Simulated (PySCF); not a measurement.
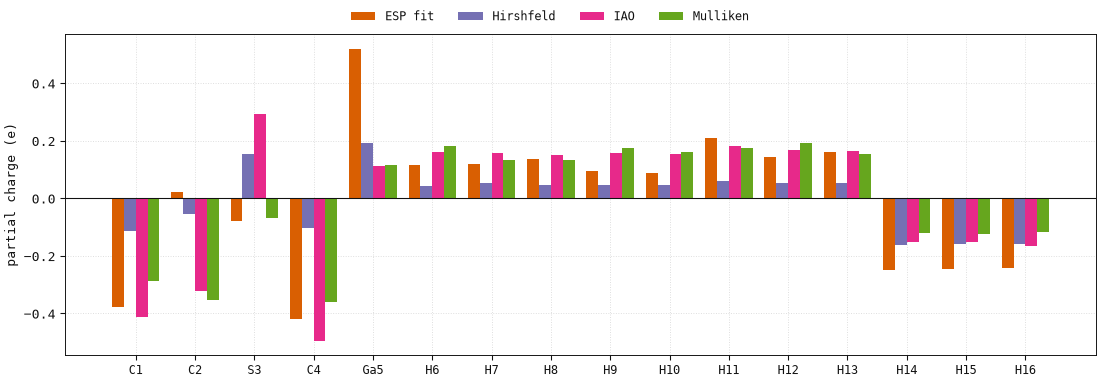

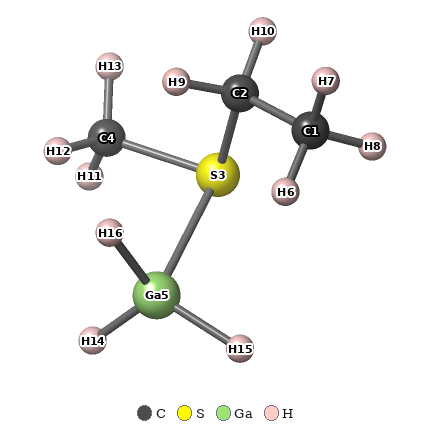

Atomic charges of C₃H₁₁GaS, SMILES CC[S@+](C)[GaH3-], singlet by 4 schemes, PBE0/pcSseg-1, PySCF, at a GFN2-xTB geometry (no frequency check).

Which scheme gives the smallest charges overall?

Answer. Hirshfeld: mean absolute charge Hirshfeld 0.09, Mulliken 0.18, ESP fit 0.20, IAO 0.21 e.

Which atom is the most negative in each scheme?

Answer. ESP fit: C4 (−0.42 e); Hirshfeld: H14 (−0.16 e), H15 (−0.16 e) and H16 (−0.16 e); IAO: C4 (−0.49 e); Mulliken: C4 (−0.36 e) and C2 (−0.35 e).

Caveats: the tight-binding geometry is rougher than a DFT one and adds to the error; one conformer of a flexible molecule.

The PBE0/pcSseg-1 NMR shielding run behind this (16 atoms in its input) took 22 s of wall time on one thread of Arm Neoverse V1, with a peak memory of 0.81 GiB. The host was shared with other jobs.
